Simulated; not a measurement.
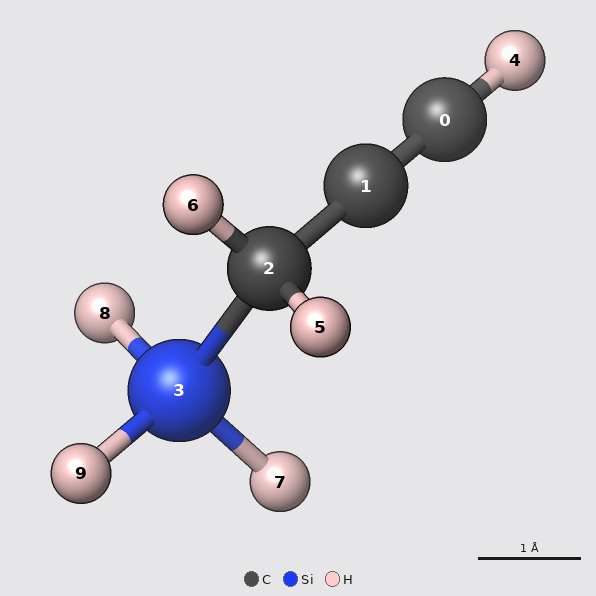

The structure as it stands in the input. Atoms are numbered from 0, in the order of the input.

The calculation was set up as follows.

```yaml
crystal:
  periodic: [false, false, false]
  atoms:
    - {symbol: C, position_ang: [-1.355635, 1.267517, -1.466003]}
    - {symbol: C, position_ang: [-0.378055, 0.864990, -0.895475]}
    - {symbol: C, position_ang: [0.759295, 0.338127, -0.176362]}
    - {symbol: Si, position_ang: [0.228112, -1.034459, 1.013580]}
    - {symbol: H, position_ang: [-2.212501, 1.634106, -1.979293]}
    - {symbol: H, position_ang: [1.502294, -0.066537, -0.871385]}
    - {symbol: H, position_ang: [1.254200, 1.128931, 0.396837]}
    - {symbol: H, position_ang: [-0.400329, -2.141636, 0.251115]}
    - {symbol: H, position_ang: [-0.740733, -0.494312, 1.999338]}
    - {symbol: H, position_ang: [1.426352, -1.547825, 1.730647]}
basis:
  gaussian: {orbitals: def2-SVP}
hamiltonian: {xc: {name: revPBE}, dispersion: d3bjatm}
md: {timestep: 0.5 fs, n_steps: 50, ensemble: nve, temperature: 1000, initial_velocities: maxwell_boltzmann, seed: 971}
```

It was started with:

```sh
dft run in.yaml --threads 2 --pin off --events-out ev --progress --plain --max-ram 4352MiB
```

Output (its end):

```
mean field -11076.42909479 eV, -407.0512613601 hartree, gradient 1.3e-5 eV, S^2 0.000000; 1 other end points of the search recorded, 0 dependent functions left out
the calculation of the forces begins
reference -11076.42913860 eV, -407.0512629703 hartree; 19, 19 occupied and 71, 71 virtual orbitals, 1018 factors
md step    50: t =    25.00 fs  T =   510.1 K  F+E_penalty+E_count = -11076.92153102 eV  E_kin = 0.527533 eV  conserved = -11076.39399761 eV  (28 SCF iters, 3 dispersion substeps)
Total energy: -11076.92157483 eV, -407.0693596680 hartree
Atom 0 at    -1.312572     1.394301    -1.497025 Å, force    -1.171446     0.303727    -0.562976 eV/Å
Atom 1 at    -0.459487     0.745062    -0.892276 Å, force    -1.085716     1.560304    -1.208601 eV/Å
Atom 2 at     0.703356     0.332061    -0.210312 Å, force     1.957498    -1.448757     0.189718 eV/Å
Atom 3 at     0.259671    -1.061509     1.057595 Å, force    -0.551454     1.429925    -0.530075 eV/Å
Atom 4 at    -2.129862     1.937117    -2.038274 Å, force     0.942078    -0.764061     0.666018 eV/Å
Atom 5 at     1.481236    -0.086297    -0.952050 Å, force    -0.658637     0.420324     0.789167 eV/Å
Atom 6 at     1.161658     1.180619     0.324772 Å, force     0.168780     0.231062     0.063140 eV/Å
Atom 7 at     0.022237    -2.156471     0.043368 Å, force    -0.408221    -0.285441     0.629943 eV/Å
Atom 8 at    -0.957355    -0.303895     1.790629 Å, force     0.978858    -1.263060    -0.338282 eV/Å
Atom 9 at     1.495822    -1.314082     1.868519 Å, force    -0.171741    -0.184024     0.301947 eV/Å
Dipole moment:     0.124897    -0.058784     0.116389 e Å
```

Self-consistency was reached.

The calculation behind this (10 atoms in its input) took 43 s (wall time) on 2 threads of AMD EPYC 9R14. The host was shared, so the time is rough. The program was a development build.
